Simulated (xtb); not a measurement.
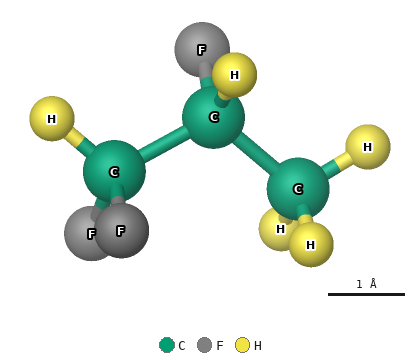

*The structure as given in the input (ball-and-stick view, seen at a tilt).*

Bond lengths as drawn: C–C 1.52 Å, C–F 1.36 Å and C–H 1.09 Å.

Property calculation, with input and output: C$_{3}$H$_{5}$F$_{3}$

System: C$_{3}$H$_{5}$F$_{3}$, multiplicity 3.
Method: GFN2-xTB (xtb 6.7.1).

The geometry comes from this level: RDKit embedding + MMFF94.

## Input
```python
import subprocess
from rdkit import Chem
from rdkit.Chem import AllChem

mol = Chem.AddHs(Chem.MolFromSmiles("CC(F)C(F)F"))
AllChem.EmbedMolecule(mol, randomSeed=38)
AllChem.MMFFOptimizeMolecule(mol)
Chem.MolToXYZFile(mol, "conf.xyz")
run = subprocess.run(["xtb", "conf.xyz", "--acc", "0.01", "-u", "2", "--gfn2", "--vfukui", "--norestart", "--parallel", "1"], capture_output=True, text=True)
print(run.stdout)
```

## File conf.xyz
```
11

C     -1.226871    0.063984   -0.348855
C      0.080967    0.584213    0.218423
F     -0.129729    0.949512    1.515521
C      1.195091   -0.447344    0.154546
F      1.516324   -0.706370   -1.139120
F      0.795634   -1.625177    0.698303
H     -1.587813   -0.794418    0.226927
H     -1.118011   -0.234190   -1.395795
H     -1.998470    0.837881   -0.284185
H      0.382197    1.482933   -0.329460
H      2.090681   -0.111024    0.683695
```

Launch command:
```bash
python calc.py
```

## Output
```
* xtb version 6.7.1
   ID    Z sym.   atoms
    1    6 C      1, 2, 4
    2    9 F      3, 5, 6
    3    1 H      7-11

           -------------------------------------------------
          |                Calculation Setup                |
           -------------------------------------------------

          program call               : xtb conf.xyz --acc 0.01 -u 2 --gfn2 --vfukui --norestart --parallel 1
          coordinate file            : conf.xyz
          omp threads                :                     1

           -------------------------------------------------
          |                 G F N 2 - x T B                 |
           -------------------------------------------------

      * Hamiltonian:
        H0-scaling (s, p, d)           1.850000    2.230000    2.230000
        zeta-weighting                 0.500000
      * Dispersion:
        s8                             2.700000
        a1                             0.520000
        a2                             5.000000
        s9                             5.000000
      * Repulsion:
        kExp                           1.500000    1.000000
        rExp                           1.000000
      * Coulomb:
        alpha                          2.000000
        third order                    shell-resolved
        anisotropic                    true
        a3                             3.000000
        a5                             4.000000
        cn-shift                       1.200000
        cn-exp                         4.000000
        max-rad                        5.000000

          ...................................................
          :                      SETUP                      :
          :.................................................:
          :  # basis functions                  29          :
          :  # atomic orbitals                  29          :
          :  # shells                           17          :
          :  # electrons                        38          :
          :  max. iterations                   250          :
          :  Hamiltonian                  GFN2-xTB          :
          :  restarted?                      false          :
          :  GBSA solvation                  false          :
          :  PC potential                    false          :
          :  electronic temp.          300.0000000     K    :
          :  accuracy                    0.0100000          :
          :  -> integral cutoff          0.4500000E+02      :
          :  -> integral neglect         0.1000000E-09      :
          :  -> SCF convergence          0.1000000E-07 Eh   :
          :  -> wf. convergence          0.1000000E-05 e    :
          :  Broyden damping             0.4000000          :
          :  net charge                          0          :
          :  unpaired electrons                  2          :
          ...................................................

 iter      E             dE          RMSdq      gap      omega  full diag
   1    -22.8239868 -0.228240E+02  0.370E+00    1.32       0.0  T
   2    -22.8340286 -0.100418E-01  0.243E+00    1.30       1.0  T
   3    -22.8286780  0.535065E-02  0.192E+00    1.52       1.0  T
   4    -22.8617806 -0.331026E-01  0.717E-01    1.40       1.0  T
   5    -22.8641448 -0.236413E-02  0.236E-01    1.39       1.0  T
   6    -22.8643333 -0.188524E-03  0.113E-01    1.37       1.0  T
   7    -22.8643541 -0.208647E-04  0.421E-02    1.37       1.0  T
   8    -22.8643560 -0.190733E-05  0.172E-02    1.37       1.8  T
   9    -22.8643572 -0.118319E-05  0.540E-03    1.37       5.6  T
  10    -22.8643574 -0.187666E-06  0.203E-03    1.37      14.8  T
  11    -22.8643574 -0.121872E-07  0.815E-04    1.37      37.0  T
  12    -22.8643574 -0.383149E-08  0.382E-04    1.37      78.9  T
  13    -22.8643574 -0.101575E-08  0.103E-04    1.37     292.8  T
  14    -22.8643574 -0.126416E-09  0.227E-05    1.37    1325.9  T
  15    -22.8643574 -0.402167E-11  0.585E-06    1.37    5157.7  T
  16    -22.8643574 -0.301981E-12  0.219E-06    1.37   13769.8  T

   *** convergence criteria satisfied after 16 iterations ***

         #    Occupation            Energy/Eh            Energy/eV
      -------------------------------------------------------------
         1        2.0000           -0.8522079             -23.1898
       ...           ...                  ...                  ...
        14        2.0000           -0.5139163             -13.9844
        15        2.0000           -0.5027846             -13.6815
        16        2.0000           -0.5005358             -13.6203
        17        2.0000           -0.4923817             -13.3984
        18        1.9980           -0.4687886             -12.7564
        19        1.0020           -0.4570033             -12.4357
        20        1.0000           -0.0100157              -0.2725 (HOMO)
        21                          0.0403982               1.0993 (LUMO)
        22                          0.0582643               1.5855
        23                          0.0969163               2.6372
        24                          0.1186122               3.2276
        25                          0.1366731               3.7191
       ...                                ...                  ...
        29                          0.2393107               6.5120
      -------------------------------------------------------------
                  HL-Gap            0.0504138 Eh            1.3718 eV
             Fermi-level           -0.2238524 Eh           -6.0913 eV

 transition dipole moment (au) for excitation:          19          20
     X       Y       Z
  -0.0681   0.2023  -0.2533  total (au/Debye):    0.331   0.842
 dE (eV)             :   12.163
 oscillator strength :  0.46236E-01

 SCC (total)                   0 d,  0 h,  0 min,  0.005 sec
 SCC setup                      ...        0 min,  0.000 sec (  2.372%)
 Dispersion                     ...        0 min,  0.000 sec (  0.715%)
 classical contributions        ...        0 min,  0.000 sec (  0.315%)
 integral evaluation            ...        0 min,  0.001 sec ( 13.894%)
 iterations                     ...        0 min,  0.002 sec ( 46.810%)
 molecular gradient             ...        0 min,  0.001 sec ( 24.094%)
 printout                       ...        0 min,  0.001 sec ( 11.665%)

         :::::::::::::::::::::::::::::::::::::::::::::::::::::
         ::                     SUMMARY                     ::
         :::::::::::::::::::::::::::::::::::::::::::::::::::::
         :: total energy             -22.726979904239 Eh    ::
         :: gradient norm              0.662469393245 Eh/a0 ::
         :: HOMO-LUMO gap              1.371829569532 eV    ::
         ::.................................................::
         :: SCC energy               -22.864354455531 Eh    ::
         :: -> isotropic ES            0.034345609764 Eh    ::
         :: -> anisotropic ES          0.000632714453 Eh    ::
         :: -> anisotropic XC         -0.011706830099 Eh    ::
         :: -> dispersion             -0.004856593160 Eh    ::
         :: repulsion energy           0.137374551291 Eh    ::
         :: add. restraining           0.000000000000 Eh    ::
         :: total charge               0.000000000000 e     ::
         :::::::::::::::::::::::::::::::::::::::::::::::::::::

Fukui index Calculation

Run single point for reduced species

 iter      E             dE          RMSdq      gap      omega  full diag
   1    -23.1866403 -0.231866E+02  0.154E+00    1.37       0.0  T
   2    -23.2011241 -0.144838E-01  0.109E+00    1.21       1.0  T
   3    -23.2021780 -0.105388E-02  0.666E-01    1.14       1.0  T
   4    -23.2024727 -0.294754E-03  0.235E-01    1.05       1.0  T
   5    -23.2024923 -0.195889E-04  0.772E-02    1.06       1.0  T
   6    -23.2025111 -0.187967E-04  0.227E-02    1.06       1.3  T
   7    -23.2025140 -0.288977E-05  0.103E-02    1.06       2.9  T
   8    -23.2025142 -0.163721E-06  0.156E-03    1.06      19.3  T
   9    -23.2025142 -0.195635E-08  0.468E-04    1.06      64.4  T
  10    -23.2025142 -0.596810E-09  0.125E-04    1.06     241.7  T
  11    -23.2025142 -0.323865E-10  0.351E-05    1.06     859.8  T
  12    -23.2025142 -0.188649E-11  0.784E-06    1.06    3847.5  T
  13    -23.2025142 -0.479616E-12  0.170E-06    1.06   17756.7  T
     SCC iter.                  ...        0 min,  0.002 sec
     gradient                   ...        0 min,  0.001 sec

Run single point for oxidized species

 iter      E             dE          RMSdq      gap      omega  full diag
   1    -22.6890842 -0.226891E+02  0.164E+00   12.16       0.0  T
   2    -22.7094591 -0.203749E-01  0.158E+00   11.57       1.0  T
   3    -22.7234516 -0.139925E-01  0.941E-01   11.81       1.0  T
   4    -22.7258498 -0.239820E-02  0.709E-01   11.73       1.0  T
   5    -22.7269918 -0.114200E-02  0.306E-01   11.72       1.0  T
   6    -22.7274992 -0.507384E-03  0.942E-02   11.75       1.0  T
   7    -22.7275346 -0.353841E-04  0.560E-02   11.76       1.0  T
   8    -22.7275562 -0.216232E-04  0.122E-02   11.75       2.5  T
   9    -22.7275572 -0.973405E-06  0.365E-03   11.75       8.3  T
  10    -22.7275571  0.556136E-07  0.282E-03   11.75      10.7  T
  11    -22.7275572 -0.827992E-07  0.262E-04   11.75     114.9  T
  12    -22.7275572 -0.196820E-10  0.105E-04   11.75     287.9  T
  13    -22.7275572 -0.501217E-10  0.187E-05   11.75    1614.2  T
  14    -22.7275572 -0.148859E-11  0.492E-06   11.75    6127.4  T
  15    -22.7275572 -0.497380E-13  0.174E-06   11.75   17331.2  T
     SCC iter.                  ...        0 min,  0.002 sec
     gradient                   ...        0 min,  0.001 sec

Fukui functions:
     #        f(+)     f(-)     f(0)
     1C      -0.032   -0.027   -0.029
     2C       0.011    0.054    0.033
     3F       0.186    0.130    0.158
     4C       0.011    0.057    0.034
     5F       0.148    0.136    0.142
     6F       0.133    0.096    0.115
     7H       0.082    0.114    0.098
     8H       0.079    0.098    0.089
     9H       0.113    0.121    0.117
    10H       0.132    0.128    0.130
    11H       0.136    0.094    0.115
           -------------------------------------------------
          |                Property Printout                |
           -------------------------------------------------

    * Orbital Energies and Occupations

         #    Occupation            Energy/Eh            Energy/eV
      -------------------------------------------------------------
         1        2.0000           -0.8522079             -23.1898
       ...           ...                  ...                  ...
         8        2.0000           -0.5908741             -16.0785
         9        2.0000           -0.5816013             -15.8262
        10        2.0000           -0.5617131             -15.2850
        11        2.0000           -0.5416527             -14.7391
        12        2.0000           -0.5255103             -14.2999
        13        2.0000           -0.5212870             -14.1849
        14        2.0000           -0.5139163             -13.9844
        15        2.0000           -0.5027846             -13.6815
        16        2.0000           -0.5005358             -13.6203
        17        2.0000           -0.4923817             -13.3984
        18        1.9980           -0.4687886             -12.7564
        19        1.0020           -0.4570033             -12.4357
        20        1.0000           -0.0100157              -0.2725 (HOMO)
        21                          0.0403982               1.0993 (LUMO)
        22                          0.0582643               1.5855
        23                          0.0969163               2.6372
        24                          0.1186122               3.2276
        25                          0.1366731               3.7191
        26                          0.1481899               4.0325
        27                          0.1945074               5.2928
        28                          0.2171156               5.9080
        29                          0.2393107               6.5120
      -------------------------------------------------------------
                  HL-Gap            0.0504138 Eh            1.3718 eV
             Fermi-level           -0.2238524 Eh           -6.0913 eV

     #   Z          covCN         q      C6AA      α(0)
     1   6 C        3.752    -0.106    22.588     6.777
     2   6 C        3.661     0.093    19.297     6.303
     3   9 F        0.787    -0.227    11.514     4.008
     4   6 C        3.471     0.249    18.482     6.449
     5   9 F        0.787    -0.232    11.567     4.017
     6   9 F        0.786    -0.184    11.076     3.931
     7   1 H        0.924     0.090     1.883     2.146
     8   1 H        0.924     0.051     2.304     2.374
     9   1 H        0.924     0.101     1.775     2.083
    10   1 H        0.924     0.066     2.130     2.282
    11   1 H        0.924     0.098     1.802     2.099

 Mol. C6AA /au·bohr⁶  :        923.329369
 Mol. C8AA /au·bohr⁸  :      18983.465547
 Mol. α(0) /au        :         42.469981

Wiberg/Mayer (AO) data.
largest (>0.10) Wiberg bond orders for each atom

 ---------------------------------------------------------------------------
     #   Z sym  total        # sym  WBO       # sym  WBO       # sym  WBO
 ---------------------------------------------------------------------------
     1   6 C    3.980 --     2 C    1.036     8 H    0.957     7 H    0.948
                             9 H    0.906
     2   6 C    3.859 --     1 C    1.036     4 C    1.007    10 H    0.884
                             3 F    0.735     5 F    0.102
     3   9 F    1.149 --     2 C    0.735     4 C    0.129
     4   6 C    3.809 --     2 C    1.007     6 F    0.919    11 H    0.895
                             5 F    0.781     3 F    0.129
     5   9 F    1.144 --     4 C    0.781     2 C    0.102
     6   9 F    1.175 --     4 C    0.919
     7   1 H    0.991 --     1 C    0.948
     8   1 H    0.997 --     1 C    0.957
     9   1 H    0.987 --     1 C    0.906
    10   1 H    0.989 --     2 C    0.884
    11   1 H    0.987 --     4 C    0.895
 ---------------------------------------------------------------------------

Topologies differ in total number of bonds
Writing topology from bond orders to xtbtopo.mol

molecular dipole:
                 x           y           z       tot (Debye)
 q only:       -0.386       0.516      -0.278
   full:       -0.314       0.565      -0.333       1.847
molecular quadrupole (traceless):
                xx          xy          yy          xz          yz          zz
 q only:        4.553       1.959      -1.476       3.115      -1.978      -3.077
  q+dip:        6.458       1.825      -1.193       4.371      -2.895      -5.266
   full:        6.037       1.610      -1.230       4.138      -2.508      -4.807

           -------------------------------------------------
          | TOTAL ENERGY              -22.726979904239 Eh   |
          | GRADIENT NORM               0.662469393245 Eh/α |
          | HOMO-LUMO GAP               1.371829569532 eV   |
           -------------------------------------------------

------------------------------------------------------------------------
------------------------------------------------------------------------
 total:
 *  cpu-time:     0 d,  0 h,  0 min,  0.018 sec
 * ratio c/w:     0.999 speedup
 SCF:
 *  cpu-time:     0 d,  0 h,  0 min,  0.005 sec
 * ratio c/w:     0.998 speedup
```

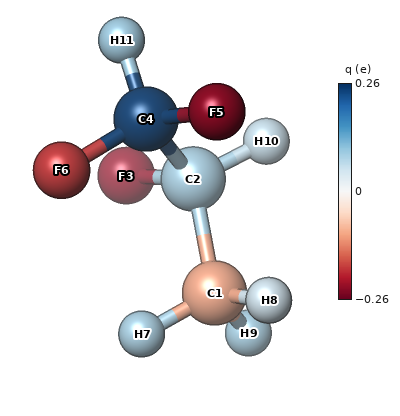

*Mulliken charges, as the colour of each atom (ball-and-stick view, seen at an oblique angle; atoms are numbered from 1 in the order of the input).*

By element: C −0.11 to +0.25, F −0.23 to −0.18 and H +0.05 to +0.10 e.

## Key numbers

| quantity | value |
| --- | --- |
| outcome | converged |
| electrons treated | 38 |
| total energy | −22.726980 hartree |
| dispersion energy | −0.004857 hartree |
| basis functions | 29 |
| dipole moment | 1.85 D |
| hardware | 1 thread of Intel Xeon (Granite Rapids), 176 GiB of memory available, shared host |
| peak memory | 0.08 GiB |

Settings chosen away from the usual ones: method = gfn2-xtb; task = vfukui; x = {"accuracy": 0.01}; partner = multiplicity 3.
